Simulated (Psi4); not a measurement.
# Energy and gradient calculation of CHF2O

- system: CHF2O, multiplicity 2, SMILES O[C](F)F
- method: HF/def2-SVP, UHF (Psi4 1.11)

The geometry comes from this level: GFN2-xTB.

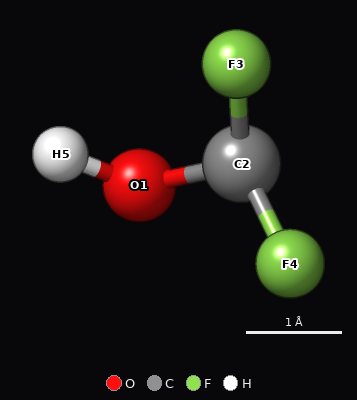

*The structure as given in the input (ball-and-stick view, seen at a tilt; atoms are numbered from 1 in the order of the input).*

## Input (job.dat)
```
memory 1.6 GB

molecule {
  0 2
  O     -0.219730     0.891390    -0.426260
  C      0.113490    -0.378530    -0.328810
  F      1.066290    -0.680990     0.569830
  F     -0.899720    -1.252730    -0.190070
  H     -0.060340     1.420850     0.375310
  symmetry c1
}

set {
  basis def2-SVP
  reference uhf
  puream true
  e_convergence 1e-09
  d_convergence 1e-08
  scf_type pk
  maxiter 200
}

E, wfn = gradient("hf", return_wfn=True)
oeprop(wfn, "LOWDIN_CHARGES", "WIBERG_LOWDIN_INDICES", "MULLIKEN_CHARGES", title="HF")
print_variables()
```

Run on 1 thread of Intel Xeon @ 2.50GHz (Skylake/Cascade Lake), 192 GiB of memory available, shared host.

Launch command:
```bash
psi4 -n 1 job.dat job.out
```

## What the program printed
```
Psi4 1.11 release

gradient() will perform analytic gradient computation.

   => Loading Basis Set <=

    Name: DEF2-SVP
    Role: ORBITAL
    Keyword: BASIS

         ---------------------------------------------------------
                                   SCF
                              UHF Reference
                        1 Threads,   1525 MiB Core
         ---------------------------------------------------------

  ==> Geometry <==

    Molecular point group: c1
    Full point group: C1

    Geometry (in Angstrom), charge = 0, multiplicity = 2:

       Center              X                  Y                   Z               Mass
    ------------   -----------------  -----------------  -----------------  -----------------
         O           -0.233925159820     1.273337021443    -0.378936815021    15.994914619570
         C            0.099294840180     0.003417021443    -0.281486815021    12.000000000000
         F            1.052094840180    -0.299042978557     0.617153184979    18.998403162730
         F           -0.913915159820    -0.870782978557    -0.142746815021    18.998403162730
         H           -0.074535159820     1.802797021443     0.422633184979     1.007825032230

  Running in c1 symmetry.

  Rotational constants: A =      0.35914  B =      0.34336  C =      0.18227 [cm^-1]
  Rotational constants: A =  10766.81548  B =  10293.55725  C =   5464.22442 [MHz]
  Nuclear repulsion =  124.745774101078439

  Charge       = 0
  Multiplicity = 2
  Electrons    = 33
  Nalpha       = 17
  Nbeta        = 16

  ==> Algorithm <==

  SCF Algorithm Type is PK.
  DIIS enabled.
  MOM disabled.
  Fractional occupation disabled.
  Guess Type is SAD.
  Energy threshold   = 1.00e-09
  Density threshold  = 1.00e-08
  Integral threshold = 1.00e-12

  ==> Primary Basis <==

  Basis Set: DEF2-SVP
    Blend: DEF2-SVP
    Number of shells: 27
    Number of basis functions: 61
    Number of Cartesian functions: 65
    Spherical Harmonics?: true
    Max angular momentum: 2

  ==> Integral Setup <==

  Using in-core PK algorithm.
   Calculation information:
      Number of atoms:                   5
      Number of AO shells:              27
      Number of primitives:             53
      Number of atomic orbitals:        65
      Number of basis functions:        61

      Integral cutoff                 1.00e-12
      Number of threads:                 1

  Performing in-core PK
  Using 3577772 doubles for integral storage.
  We computed 69857 shell quartets total.
  Whereas there are 71631 unique shell quartets.

  ==> DiskJK: Disk-Based J/K Matrices <==

    J tasked:                  Yes
    K tasked:                  Yes
    wK tasked:                  No
    Memory [MiB]:             1144
    Schwarz Cutoff:          1E-12

  Minimum eigenvalue in the overlap matrix is 1.5345001741E-02.
  Reciprocal condition number of the overlap matrix is 3.7563577617E-03.
    Using symmetric orthogonalization.

  ==> Pre-Iterations <==

  SCF Guess: Superposition of Atomic Densities via on-the-fly atomic UHF (no occupation information).

   -------------------------
    Irrep   Nso     Nmo
   -------------------------
     A         61      61
   -------------------------
    Total      61      61
   -------------------------

  ==> Iterations <==

                        Total Energy        Delta E     RMS |[F,P]|

   @UHF iter SAD:  -311.19869482857399   -3.11199e+02   0.00000e+00
   @UHF iter   1:  -311.78260093921347   -5.83906e-01   8.13555e-03 DIIS/ADIIS
   @UHF iter   2:  -311.86189732484911   -7.92964e-02   4.39091e-03 DIIS/ADIIS
   @UHF iter   3:  -311.88704533191969   -2.51480e-02   7.42766e-04 DIIS/ADIIS
   @UHF iter   4:  -311.88872385408700   -1.67852e-03   1.90450e-04 DIIS/ADIIS
   @UHF iter   5:  -311.88889204548786   -1.68191e-04   7.53939e-05 DIIS
   @UHF iter   6:  -311.88892190534125   -2.98599e-05   3.44470e-05 DIIS
   @UHF iter   7:  -311.88892732528774   -5.41995e-06   1.69734e-05 DIIS
   @UHF iter   8:  -311.88892873884811   -1.41356e-06   6.62343e-06 DIIS
   @UHF iter   9:  -311.88892893708697   -1.98239e-07   2.34330e-06 DIIS
   @UHF iter  10:  -311.88892896690288   -2.98159e-08   6.72914e-07 DIIS
   @UHF iter  11:  -311.88892896952825   -2.62537e-09   2.11967e-07 DIIS
   @UHF iter  12:  -311.88892896975409   -2.25839e-10   1.01714e-07 DIIS
   @UHF iter  13:  -311.88892896979132   -3.72324e-11   4.07483e-08 DIIS
   @UHF iter  14:  -311.88892896979922   -7.90124e-12   1.15778e-08 DIIS
   @UHF iter  15:  -311.88892896979979   -5.68434e-13   4.73724e-09 DIIS
  Energy and wave function converged.

  ==> Post-Iterations <==

   @Spin Contamination Metric:   4.852442138E-03
   @S^2 Expected:                7.500000000E-01
   @S^2 Observed:                7.548524421E-01
   @S   Expected:                5.000000000E-01
   @S   Observed:                5.000000000E-01

    Orbital Energies [Eh]
    ---------------------

    Alpha Occupied:

       1A    -26.335423     2A    -26.324356     3A    -20.629597
       4A    -11.478218     5A     -1.678213     6A     -1.605267
       7A     -1.442211     8A     -0.953833     9A     -0.838747
      10A     -0.804527    11A     -0.796485    12A     -0.714835
      13A     -0.697724    14A     -0.655576    15A     -0.622012
      16A     -0.588984    17A     -0.427967

    Alpha Virtual:

      18A      0.166089    19A      0.350710    20A      0.374641
      21A      0.447835    22A      0.529882    23A      0.617944
      24A      0.679973    25A      0.708489    26A      0.794786
      27A      1.176606    28A      1.208290    29A      1.274897
      30A      1.375422    31A      1.404070    32A      1.437812
      33A      1.449984    34A      1.582525    35A      1.649866
      36A      1.659635    37A      1.721335    38A      1.788650
      39A      1.863345    40A      1.939223    41A      2.014866
      42A      2.078129    43A      2.129283    44A      2.282290
      45A      2.324692    46A      2.529013    47A      3.140725
      48A      3.252310    49A      3.295050    50A      3.408795
      51A      3.421139    52A      3.423405    53A      3.451753
      54A      3.493448    55A      3.584642    56A      3.727126
      57A      3.802839    58A      3.975238    59A      4.057665
      60A      4.146156    61A      4.284240

    Beta Occupied:

       1A    -26.331416     2A    -26.318999     3A    -20.626293
       4A    -11.445445     5A     -1.661604     6A     -1.592274
       7A     -1.430153     8A     -0.912522     9A     -0.827243
      10A     -0.791076    11A     -0.734506    12A     -0.699202
      13A     -0.667446    14A     -0.651971    15A     -0.614074
      16A     -0.569907

    Beta Virtual:

      17A      0.123165    18A      0.192123    19A      0.375102
      20A      0.411720    21A      0.480477    22A      0.580736
      23A      0.698887    24A      0.703023    25A      0.736211
      26A      0.810093    27A      1.180706    28A      1.219991
      29A      1.284607    30A      1.380019    31A      1.420185
      32A      1.450942    33A      1.463218    34A      1.586172
      35A      1.661351    36A      1.664721    37A      1.732942
      38A      1.803200    39A      1.899343    40A      1.981057
      41A      2.035353    42A      2.099950    43A      2.175572
      44A      2.300038    45A      2.347671    46A      2.539100
      47A      3.147745    48A      3.256403    49A      3.305394
      50A      3.413772    51A      3.427178    52A      3.430698
      53A      3.461275    54A      3.501752    55A      3.593070
      56A      3.739612    57A      3.815020    58A      3.983067
      59A      4.062025    60A      4.154848    61A      4.292796

    Final Occupation by Irrep:
              A
    DOCC [    16 ]
    SOCC [     1 ]
    NA   [    17 ]
    NB   [    16 ]

  @UHF Final Energy:  -311.88892896979979

   => Energetics <=

    Nuclear Repulsion Energy =            124.7457741010784389
    One-Electron Energy =                -680.8013012221949793
    Two-Electron Energy =                 244.1665981513166912
    Total Energy =                       -311.8889289697997924

  UHF NO Occupations:
  HONO-2 :   15  A 1.9996039
  HONO-1 :   16  A 1.9988249
  HONO-0 :   17  A 1.0000000
  LUNO+0 :   18  A 0.0011751
  LUNO+1 :   19  A 0.0003961
  LUNO+2 :   20  A 0.0003332
  LUNO+3 :   21  A 0.0003059

Computation Completed

Properties will be evaluated at   0.000000,   0.000000,   0.000000 [a0]

Properties computed using the SCF density matrix

 Multipole Moments:

 ------------------------------------------------------------------------------------
     Multipole            Electronic (a.u.)      Nuclear  (a.u.)        Total (a.u.)
 ------------------------------------------------------------------------------------

 L = 1.  Multiply by 2.5417464519 to convert [e a0] to [Debye]
 Dipole X            :          0.3472071           -0.2013508            0.1458563
 Dipole Y            :         -2.0657065            2.7997459            0.7340394
 Dipole Z            :          0.4237800           -0.0531484            0.3706316
 Magnitude           :                                                    0.8351381

 ------------------------------------------------------------------------------------

	total time  =          2 seconds =       0.03 minutes

         ------------------------------------------------------------
                                   SCF GRAD
         ------------------------------------------------------------

  ==> Geometry <==

    Molecular point group: c1
    Full point group: C1

    Geometry (in Angstrom), charge = 0, multiplicity = 2:

       Center              X                  Y                   Z               Mass
    ------------   -----------------  -----------------  -----------------  -----------------
         O           -0.233925159820     1.273337021443    -0.378936815021    15.994914619570
         C            0.099294840180     0.003417021443    -0.281486815021    12.000000000000
         F            1.052094840180    -0.299042978557     0.617153184979    18.998403162730
         F           -0.913915159820    -0.870782978557    -0.142746815021    18.998403162730
         H           -0.074535159820     1.802797021443     0.422633184979     1.007825032230

  Nuclear repulsion =  124.745774101078439

  ==> Basis Set <==

  Basis Set: DEF2-SVP
    Blend: DEF2-SVP
    Number of shells: 27
    Number of basis functions: 61
    Number of Cartesian functions: 65
    Spherical Harmonics?: true
    Max angular momentum: 2

  ==> DirectJKGrad: Integral-Direct SCF Gradients <==

    Gradient:                    1
    J tasked:                  Yes
    K tasked:                  Yes
    wK tasked:                  No
    Integrals threads:           1
    Schwarz Cutoff:          1E-12

  -Total Gradient:
     Atom            X                  Y                   Z
    ------   -----------------  -----------------  -----------------
       1       -0.003365034379    -0.007154568472    -0.025293828086
       2       -0.003994813133     0.032700710243    -0.008383934074
       3        0.026328060866    -0.015078929618     0.017354101023
       4       -0.022397780121    -0.028209350614    -0.001392550691
       5        0.003429566768     0.017742138460     0.017716211828

	total time  =          2 seconds =       0.03 minutes

Properties will be evaluated at   0.000000,   0.000000,   0.000000 [a0]

Properties computed using the HF density matrix

  Mulliken Charges: (a.u.)
   Center  Symbol    Alpha    Beta     Spin     Total
       1     O     4.16442  4.17904 -0.01462 -0.34346
       2     C     3.10324  2.16836  0.93489  0.72840
       3     F     4.66475  4.65076  0.01399 -0.31552
       4     F     4.66652  4.63924  0.02728 -0.30576
       5     H     0.40106  0.36260  0.03846  0.23634

   Total alpha = 17.00000, Total beta = 16.00000, Total charge = -0.00000

  Lowdin Charges: (a.u.)
   Center  Symbol    Alpha    Beta     Spin     Total
       1     O     4.06718  4.02873  0.03844 -0.09591
       2     C     3.28835  2.45546  0.83289  0.25619
       3     F     4.59099  4.54954  0.04145 -0.14053
       4     F     4.59743  4.54079  0.05664 -0.13822
       5     H     0.45605  0.42548  0.03057  0.11846

  Total alpha = 17.00000, Total beta = 16.00000, Total charge = -0.00000

  Wiberg Bond Indices using Orthogonal Lowdin Orbitals:

  Total Bond Index:
  Irrep: 1 Size: 5 x 5

                 1                   2                   3                   4                   5

    1     0.00000000000000     1.44141089614981     0.05581924796318     0.05541215389383     1.07507371806533
    2     1.44141089614981     0.00000000000000     1.29272619873814     1.30212801753889     0.08836163148949
    3     0.05581924796318     1.29272619873814     0.00000000000000     0.05148655467333     0.01383081409378
    4     0.05541215389383     1.30212801753889     0.05148655467333     0.00000000000000     0.00736871030962
    5     1.07507371806533     0.08836163148949     0.01383081409378     0.00736871030962     0.00000000000000

  Alpha Contribution:
  Irrep: 1 Size: 5 x 5

                 1                   2                   3                   4                   5

    1     0.00000000000000     0.70333686946044     0.02672579683755     0.02855934356026     0.54383966171050
    2     0.70333686946044     0.00000000000000     0.62725163284720     0.62590530907572     0.04983189591664
    3     0.02672579683755     0.62725163284720     0.00000000000000     0.02495039033231     0.00804836928000
    4     0.02855934356026     0.62590530907572     0.02495039033231     0.00000000000000     0.00312787463123
    5     0.54383966171050     0.04983189591664     0.00804836928000     0.00312787463123     0.00000000000000

  Beta Contribution:
  Irrep: 1 Size: 5 x 5

                 1                   2                   3                   4                   5

    1     0.00000000000000     0.73807402668936     0.02909345112563     0.02685281033356     0.53123405635483
    2     0.73807402668936     0.00000000000000     0.66547456589094     0.67622270846317     0.03852973557285
    3     0.02909345112563     0.66547456589094     0.00000000000000     0.02653616434102     0.00578244481378
    4     0.02685281033356     0.67622270846317     0.02653616434102     0.00000000000000     0.00424083567839
    5     0.53123405635483     0.03852973557285     0.00578244481378     0.00424083567839     0.00000000000000

  Atomic Valences:

 #  #
 Irrep: 1
      1:    2.627716016072136
      2:    4.124626743916328
      3:    1.413862815468434
      4:    1.416395436415676
      5:    1.184634873958222

  Variable Map:
  ----------------------------------------------------------------------------
  "CURRENT ENERGY"           =>    -311.888928969800
  "CURRENT REFERENCE ENERGY" =>    -311.888928969800
  "DD SOLVATION ENERGY"      =>       0.000000000000
  "HF KINETIC ENERGY"        =>     311.290595515737
  "HF POTENTIAL ENERGY"      =>    -623.179524485537
  "HF TOTAL ENERGY"          =>    -311.888928969800
  "HF VIRIAL RATIO"          =>       2.001922105784
  "NUCLEAR REPULSION ENERGY" =>     124.745774101078
  "ONE-ELECTRON ENERGY"      =>    -680.801301222195
  "PCM POLARIZATION ENERGY"  =>       0.000000000000
  "PE ENERGY"                =>       0.000000000000
  "SCF ITERATION ENERGY"     =>    -311.888928969800
  "SCF ITERATIONS"           =>      15.000000000000
  "SCF TOTAL ENERGY"         =>    -311.888928969800
  "TWO-ELECTRON ENERGY"      =>     244.166598151317

  Array Variable Map:
  ----------------------------------------------------------------------------
  "CURRENT DIPOLE"           =>       0.145856303823 ... 0.370631641774 1 by 3
  "CURRENT GRADIENT"         =>      -0.003365034379 ... 0.017716211828 5 by 3
  "HF TOTAL GRADIENT"        =>      -0.003365034379 ... 0.017716211828 5 by 3
  "SCF DIPOLE"               =>       0.145856303823 ... 0.370631641774 1 by 3
  "SCF TOTAL ENERGIES"       =>    -311.198694828574 ... -311.888928969800 1 by 16
  "SCF TOTAL GRADIENT"       =>      -0.003365034379 ... 0.017716211828 5 by 3

    Psi4 run time: 0:00:04.43
```

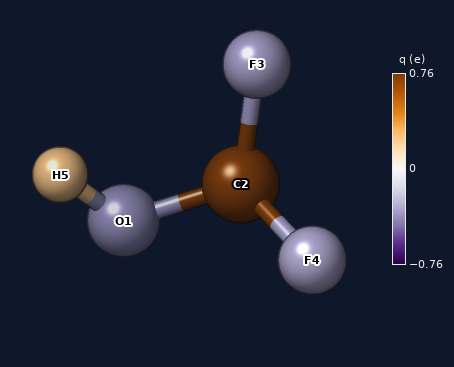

*Mulliken charges, as the colour of each atom (ball-and-stick view, seen at a tilt; atoms are numbered from 1 in the order of the input).*

By element: O −0.34, C +0.73, F −0.32 to −0.31 and H +0.24 e.

## Key numbers

```csv
quantity,value
outcome,converged
total energy,−311.888929 hartree
basis functions,61
largest force,1.854 eV/Å
⟨S²⟩,0.755
dipole moment,2.12 D
wall time,6.3 s
peak memory,0.21 GiB
```
